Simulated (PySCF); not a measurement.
NMR shielding calculation, with input and output: B$_{3}$N$_{3}$H$_{6}$

System: B$_{3}$N$_{3}$H$_{6}$.
Method: GIAO KT2/6-31G* NMR shielding, non-relativistic, gas phase (PySCF 2.14.0).

The run did not end well. The geometry comes from this level: GFN2-xTB.

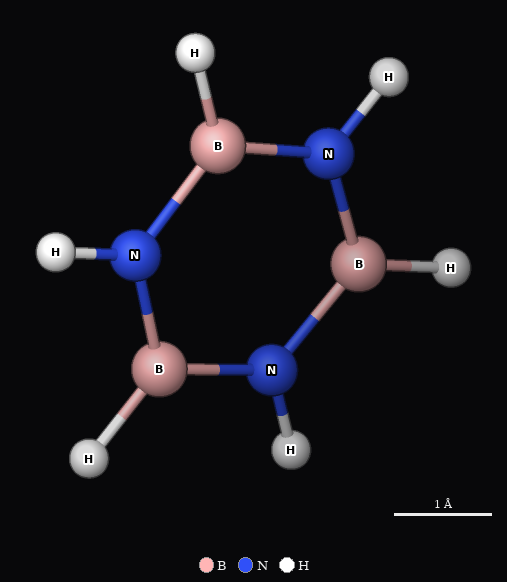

The structure (ball-and-stick view, seen at a tilt). Bond lengths as drawn: B–H 1.18 Å, B–N 1.42 Å and H–N 1.01 Å.

**The input**
```
{"job": {"kind": "nmr", "xc": "KT2", "basis": "6-31G*", "pop": true, "scf": {"damp": 2.0, "diis": false, "max_cycle": 91}}, "charge": 0, "multiplicity": 1}
B      0.957644    -1.070589    -0.082574
N      1.346206     0.246778     0.265841
B      0.431057     1.324931     0.355540
N     -0.927962     1.037544     0.075545
B     -1.388597    -0.254807    -0.278665
N     -0.417825    -1.284650    -0.347090
H      1.739307    -1.945335    -0.149618
H      2.319901     0.426404     0.457849
H      0.783234     2.407835     0.647453
H     -1.598671     1.788390     0.131352
H     -2.522820    -0.463412    -0.505281
H     -0.720276    -2.213775    -0.596379
```

The first line tells a small driver script what to run in PySCF; the rest is the geometry in Å.

Run as:
```bash
OMP_NUM_THREADS=1 python <driver script> task.json out
```

**What the program printed**
```
damping 2.00 in the first 6 cycles
final grid: 98832 points
cycle   1  E = -246.7114483919  dE =  7.277e-01  |g| = 6.822e-01  |ddm| = 3.355e+00
cycle   2  E = -245.6632450477  dE =  1.048e+00  |g| = 2.223e+00  |ddm| = 1.131e+00
cycle   3  E = -239.0522234890  dE =  6.611e+00  |g| = 5.413e+00  |ddm| = 2.995e+00
cycle   4  E = -215.3211333672  dE =  2.373e+01  |g| = 7.289e+00  |ddm| = 9.465e+00
cycle   5  E = -206.2277178214  dE =  9.093e+00  |g| = 7.566e+00  |ddm| = 8.051e+00
cycle   6  E = -206.6186957659  dE = -3.910e-01  |g| = 6.599e+00  |ddm| = 7.046e+01
cycle   7  E = -220.2815084633  dE = -1.366e+01  |g| = 7.405e+00  |ddm| = 6.990e+01
cycle   8  E = -208.1278020151  dE =  1.215e+01  |g| = 6.687e+00  |ddm| = 6.937e+01
cycle   9  E = -220.4157551351  dE = -1.229e+01  |g| = 7.400e+00  |ddm| = 6.937e+01
cycle  10  E = -208.1663309256  dE =  1.225e+01  |g| = 6.690e+00  |ddm| = 6.944e+01
[... 71 cycles left out ...]
cycle  82  E = -208.1670874254  dE =  1.225e+01  |g| = 6.690e+00  |ddm| = 6.945e+01
cycle  83  E = -220.4186571044  dE = -1.225e+01  |g| = 7.399e+00  |ddm| = 6.945e+01
cycle  84  E = -208.1670874254  dE =  1.225e+01  |g| = 6.690e+00  |ddm| = 6.945e+01
cycle  85  E = -220.4186571044  dE = -1.225e+01  |g| = 7.399e+00  |ddm| = 6.945e+01
cycle  86  E = -208.1670874254  dE =  1.225e+01  |g| = 6.690e+00  |ddm| = 6.945e+01
cycle  87  E = -220.4186571044  dE = -1.225e+01  |g| = 7.399e+00  |ddm| = 6.945e+01
cycle  88  E = -208.1670874254  dE =  1.225e+01  |g| = 6.690e+00  |ddm| = 6.945e+01
cycle  89  E = -220.4186571044  dE = -1.225e+01  |g| = 7.399e+00  |ddm| = 6.945e+01
cycle  90  E = -208.1670874254  dE =  1.225e+01  |g| = 6.690e+00  |ddm| = 6.945e+01
cycle  91  E = -220.4186571044  dE = -1.225e+01  |g| = 7.399e+00  |ddm| = 6.945e+01
SCF not converged, last energy = -220.4186571044
```

**What the run reported**

```json
{"quantity": "outcome", "value": "not converged"}
{"quantity": "total energy", "value": "−220.418657 hartree"}
{"quantity": "HOMO", "value": "−69.48 eV"}
{"quantity": "LUMO", "value": "−56.45 eV"}
{"quantity": "dipole moment", "value": "0.01 D"}
{"quantity": "hardware", "value": "1 CPU thread, shared host"}
{"quantity": "wall time", "value": "66 s"}
{"quantity": "peak memory", "value": "0.48 GiB"}
```

**What went wrong**

Some settings of this run were drawn to be unusual or wrong. The run did not converge. At least one of its steps failed, so the values that rest on that step are not results.

Hardware used: one thread of Intel Xeon Platinum 8259CL. The machine was shared with other jobs.
